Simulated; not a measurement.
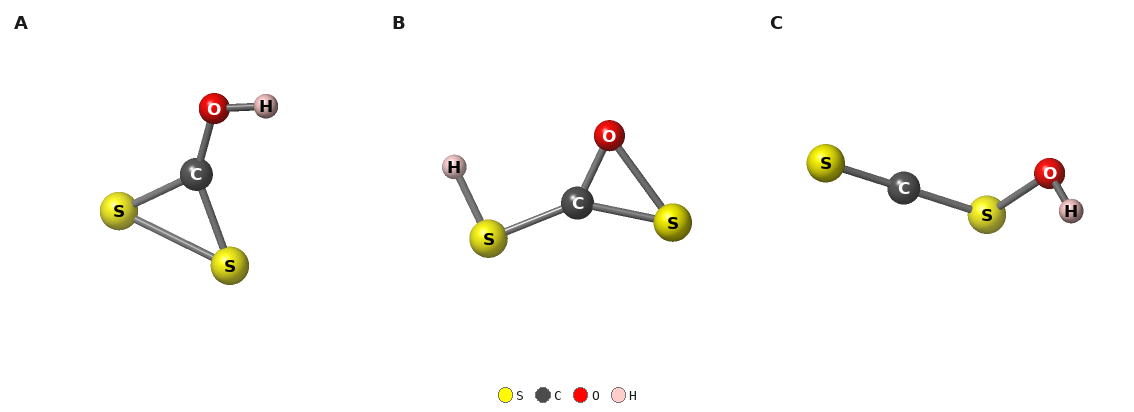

3 stationary structures of one formula. State: charge +1, singlet. Geometries: PBE0-D4/def2-TZVP. Electronic energies: RHF-CCSD(T) (frozen core)/def2-TZVPP, without zero-point energy. No frequency run is at hand to confirm each as a minimum.

**Which is lowest in energy, and by how much?**

A is lowest (Cs); C lies 0.303 eV above it (C1), B lies 1.250 eV above it (Cs).

Timing: 3 timed runs behind this (CCSD(T)/def2-TZVPP; inputs of 5 atoms) needed 16 to 31 s of wall time each, on 2 threads of Arm Neoverse V1. The hosts were shared, so the times are rough. The program was a development build.
